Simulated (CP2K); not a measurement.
# GaNH3ClO (SMILES [NH2][Ga]([OH])[Cl]): a first try and a second

Aim: energy and gradient of GaNH3ClO at PM6.

The results are computed with CP2K 2026.2.

1 further run of the same task is left out (set aside as unsound or not needed).

### 1 The structure to begin with

GaNH3ClO has 7 atoms, charge 0, and is taken as a singlet. As SMILES, `[NH2][Ga]([OH])[Cl]`. The shape comes from GFN2-xTB, which is rough for such elements, and wasn't checked as a minimum. This is one conformer, not always the lowest.

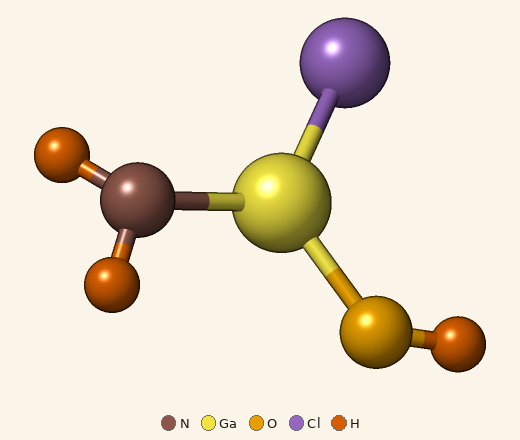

The structure, seen from a chosen angle (nitrogen brown, gallium yellow, oxygen amber, chlorine purple, hydrogen orange).

### 2 Try one

calc.inp reads:

```
&GLOBAL
    PROJECT_NAME calc
    RUNTYPE ENERGY_FORCE
    PRINT_LEVEL MEDIUM
&END GLOBAL

&FORCE_EVAL
    METHOD QS
    &DFT
        CHARGE 0
        MULTIPLICITY 1
        &QS
            METHOD PM6
            EPS_DEFAULT 1.0E-10
            &SE
                &COULOMB
                    CUTOFF [angstrom] 50
                    RC_RANGE [angstrom] 0
                &END COULOMB
                &EXCHANGE
                    CUTOFF [angstrom] 50
                    RC_RANGE [angstrom] 0
                &END EXCHANGE
            &END SE
        &END QS
        &POISSON
            PERIODIC NONE
            POISSON_SOLVER ANALYTIC
        &END POISSON
        &SCF
            SCF_GUESS ATOMIC
            EPS_SCF 1.0E-07
            MAX_SCF 100
            &DIAGONALIZATION
                ALGORITHM STANDARD
            &END DIAGONALIZATION
            &MIXING
                METHOD DIRECT_P_MIXING
                ALPHA 0.4
            &END MIXING
        &END SCF
        &PRINT
            &MOMENTS
                PERIODIC F
                REFERENCE COM
                MAX_MOMENT 1
            &END MOMENTS
            &MO ON
                ENERGIES T
                OCCUPATION_NUMBERS T
                NDIGITS 6
                &EACH
                    QS_SCF 0
                &END EACH
                ADD_LAST NUMERIC
            &END MO
            &HIRSHFELD OFF
            &END HIRSHFELD
        &END PRINT
    &END DFT
    &SUBSYS
        &CELL
            ABC [angstrom] 19.2 19.7 18.1
            PERIODIC NONE
        &END CELL
        &COORD
            UNIT bohr
            N     -0.9104511     2.5833312    -0.2792448
            Ga    -0.1342839    -0.7927401    -0.4236199
            O      2.5438737    -1.6195709     1.3082952
            Cl    -1.9211523    -3.5225440    -2.6356010
            H     -2.7394037     3.1130214    -0.5034419
            H     -0.1543906     3.4910045     1.2313833
            H      3.3158079    -3.2525021     1.3022481
        &END COORD
        &TOPOLOGY
            &CENTER_COORDINATES
            &END CENTER_COORDINATES
        &END TOPOLOGY
    &END SUBSYS
    &PRINT
        &FORCES ON
        &END FORCES
    &END PRINT
&END FORCE_EVAL
```

Run with:

```console
$ OMP_NUM_THREADS=1 cp2k.psmp calc.inp > calc.out
```

What it wrote:

```text
Possible matches for unknown keyword

 RUNTYPE

   keyword RUN_TYPE in section %__ROOT__%GLOBAL score:  109
   enum RTP in section %__ROOT__%GLOBAL for keyword RUN_TYPE score:  106
   enum AUTO in section %__ROOT__%GLOBAL for keyword ELPA_KERNEL score:  105
   enum NONE in section %__ROOT__%GLOBAL for keyword RUN_TYPE score:  105
   enum PINT in section %__ROOT__%GLOBAL for keyword RUN_TYPE score:  105

 *******************************************************************************
 *   ___                                                                       *
 *  /   \                                                                      *
 * [ABORT]                                                                     *
 *  \___/           found an unknown keyword RUNTYPE in section GLOBAL         *
 *    |                                                                        *
 *  O/|                                                                        *
 * /| |                                                                        *
 * / \                                               input/input_parsing.F:253 *
 *******************************************************************************

 ===== Routine Calling Stack =====

            3 section_vals_parse
            2 section_vals_parse
            1 read_input
```

Wall time 0.97 s (1 thread of Intel Xeon Platinum 8488C (Sapphire Rapids), shared host); peak memory 0.16 GiB.

### 3 What went wrong

The input was rejected.

The log says `Possible matches for unknown keyword`. The cause is that the input text is malformed or holds a word that the program doesn't know.

### 4 The mended input

qs.inp reads:

```
&FORCE_EVAL
   METHOD QUICKSTEP
   &DFT
      &QS
         METHOD PM6
         EPS_DEFAULT 1.0E-10
         &SE
            &COULOMB
               CUTOFF [angstrom] 50
               RC_RANGE [angstrom] 0
            &END
            &EXCHANGE
               CUTOFF [angstrom] 50
               RC_RANGE [angstrom] 0
            &END
         &END
      &END
      &POISSON
         PERIODIC NONE
         POISSON_SOLVER ANALYTIC
      &END
      &SCF
         SCF_GUESS ATOMIC
         EPS_SCF 1.0E-07
         MAX_SCF 100
         &DIAGONALIZATION
            ALGORITHM STANDARD
         &END
         &MIXING
            METHOD DIRECT_P_MIXING
            ALPHA 0.4
         &END
      &END
      &PRINT
         &MOMENTS
            PERIODIC F
            REFERENCE COM
            MAX_MOMENT 1
         &END
         &MO ON
            ENERGIES T
            OCCUPATION_NUMBERS T
            NDIGITS 6
            &EACH
               QS_SCF 0
            &END
            ADD_LAST NUMERIC
         &END
         &HIRSHFELD OFF
         &END
      &END
   &END
   &SUBSYS
      &CELL
         ABC 19.2 19.7 18.1
         PERIODIC NONE
      &END
      &COORD
         UNIT bohr
         N     -0.9104511     2.5833312    -0.2792448
         Ga    -0.1342839    -0.7927401    -0.4236199
         O      2.5438737    -1.6195709     1.3082952
         Cl    -1.9211523    -3.5225440    -2.6356010
         H     -2.7394037     3.1130214    -0.5034419
         H     -0.1543906     3.4910045     1.2313833
         H      3.3158079    -3.2525021     1.3022481
      &END
      &TOPOLOGY
         &CENTER_COORDINATES
         &END
      &END
   &END
   &PRINT
      &FORCES ON
      &END
   &END
&END

&GLOBAL
   PROJECT qs
   RUN_TYPE ENERGY_FORCE
   PRINT_LEVEL MEDIUM
&END
```

Run with:

```console
$ OMP_NUM_THREADS=1 cp2k.psmp qs.inp > qs.out
```

What it wrote:

```text
CP2K| version string:                                       CP2K version 2026.2
[...]
 GLOBAL| Method name                                                        CP2K
[...]
 GLOBAL| Run type                                                   ENERGY_FORCE
[...]
                             - Atoms:                                          7
[...]
                             - Spherical basis functions:                     24
[...]
 Number of electrons:                                                         24
[...]
     1 P_Mix/Diag. 0.40E+00    0.0     0.82131422       -25.8127741123 -2.58E+01
[...]
    21 DIIS/Diag.  0.77E-07    0.0     0.00000006       -30.4081537710  2.13E-14
  *** SCF run converged in    21 steps ***
  Core-core repulsion energy [eV]:                           1170.11599305226855
  Core Hamiltonian energy [eV]:                             -1357.06989069400242
  Two-electron integral energy [eV]:                        -1280.98809397862010
  Electronic energy [eV]:                                   -1997.56393768331282
  Total energy [eV]:                                         -827.44794463104392
  Atomic reference energy [eV]:                               824.26960298565496
  Heat of formation [kcal/mol]:                               -73.29430534670348
[...]
 SE_DIPOLE| Moment [Debye]          0.96407488      -0.51592058      -1.19830640
 SE_DIPOLE| Derivative [a.u.]       0.00000000       0.00000000       0.00000000
 ENERGY| Total FORCE_EVAL ( QS ) energy [hartree]            -30.408153770969612
 FORCES| Atomic forces [hartree/bohr]
 FORCES|   Atom     x               y               z               |f|
 FORCES|      1  3.46963046E-03 -2.64325003E-03 -1.64101633E-04   4.36486375E-03
 FORCES|      2 -2.10595516E-02  1.36034401E-02 -8.30869804E-03   2.64119814E-02
 FORCES|      3  2.29204001E-02 -5.97569374E-03  1.48109208E-02   2.79359452E-02
 FORCES|      4 -3.63436145E-03 -7.41932365E-03 -6.08970850E-03   1.02635031E-02
 FORCES|      5 -1.15188847E-03 -1.30460843E-03 -5.10131455E-04   1.81358328E-03
 FORCES|      6  2.69999993E-04  4.10961782E-03  1.59557163E-03   4.41675305E-03
 FORCES|      7 -8.14229073E-04 -3.70182100E-04 -1.33385278E-03   1.60597852E-03
 FORCES| Sum    -1.11022302E-16 -9.78384040E-16  7.97972799E-16
 FORCES| Total atomic force                                       1.26740754E-15
[...]
```

Wall time 0.93 s (1 thread of Intel Xeon Platinum 8488C (Sapphire Rapids), shared host); peak memory 0.19 GiB.

### 5 Outcome

Level: PM6.

| quantity | value |
| --- | --- |
| total energy | -30.40815 Eh |
| dipole moment | 1.62 D |
| HOMO energy | -10.52 eV |
| heat of formation at this unrelaxed shape | -73.3 kcal/mol |
| largest force on an atom | 1.437 eV/Å |

**Reading.** The largest force is 1.44 eV/Å: the shape isn't a stationary point for this species at this level.
